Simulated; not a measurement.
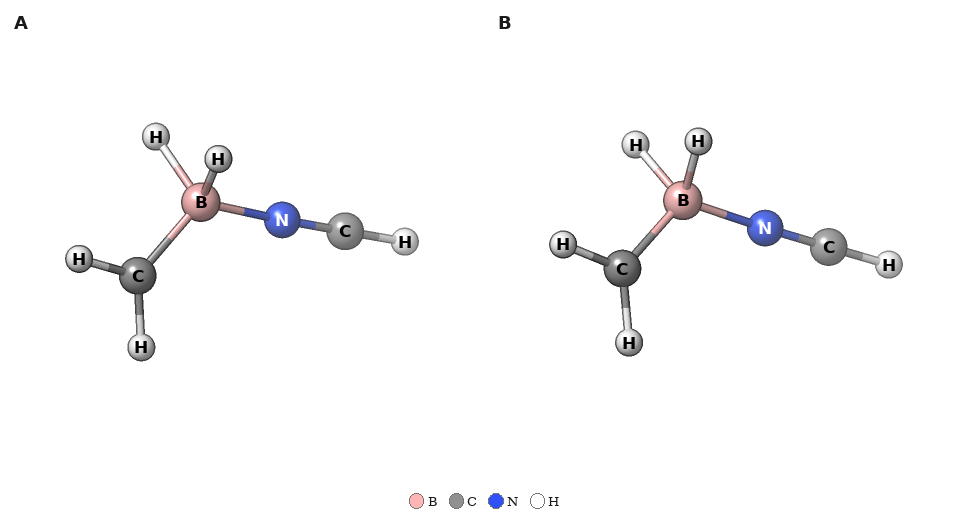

Atoms fade into the background with distance from the viewer. Charge +1, singlet. The geometry was computed by an optimisation with PBE-D4/def2-SVP. No frequency run is at hand to confirm it as a minimum.

**Are A and B the same structure? If not, how do they differ?**

Yes. They are the same structure, C2H5BN (charge +1), seen from two directions. With point group Cs it is achiral, so its mirror image would be the same too.

Timing: the calculation behind this (9 atoms in its input) needed 5.5 s on 2 threads of Intel Xeon 6975P-C. The host was shared, and the program was a development build.
